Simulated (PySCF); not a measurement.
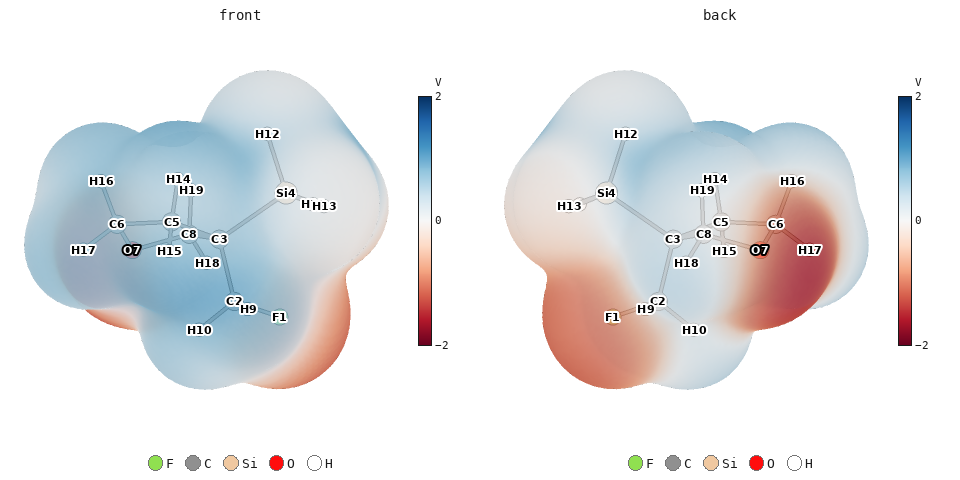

*C5H11FOSi (SMILES FC[C@]1([SiH3])CCOC1). The electrostatic potential painted on the density surface at 0.001 e/bohr³, seen from the front and from behind; red is negative and blue positive.*

Geometry: GFN2-xTB.

Theory: PBE0/pcSseg-1, SCF density, in a acetone solvent model, non-relativistic (PySCF).

```xyz
19

F     2.5645    0.5241    0.3673
C     1.3430    0.3639    0.9830
C     0.2415    0.2181   -0.0602
Si    0.3787    1.6053   -1.3688
C    -1.1215    0.1469    0.6540
C    -1.4585   -1.3593    0.6735
O    -0.3006   -2.0414    0.2463
C     0.3368   -1.1870   -0.6742
H     1.1943    1.2535    1.6041
H     1.4220   -0.5271    1.6160
H     0.3691    2.8851   -0.6590
H    -0.8076    1.5017   -2.2226
H     1.5972    1.4289   -2.1486
H    -1.8894    0.7011    0.1151
H    -1.0576    0.5527    1.6632
H    -2.2909   -1.5734   -0.0125
H    -1.7152   -1.7332    1.6658
H     1.3632   -1.5290   -0.8037
H    -0.1789   -1.2215   -1.6463
```

Q: Where is the surface potential most negative and most positive?

A: The most negative region (about −1.5 V) lies over O7, the most positive (about +1.0 V) over C2, H9 and H15. O7 is a likely acceptor of a hydrogen bond.

Q: How polar is the molecule by this calculation?

A: Its dipole moment is 2.90 D.

Cost: the PBE0/pcSseg-1 NMR shielding run behind this (19 atoms in its input) took 27 s of wall time on one thread of AMD EPYC 9R45, with a peak memory of 1.1 GiB. The host was shared with other jobs, which can slow a run.
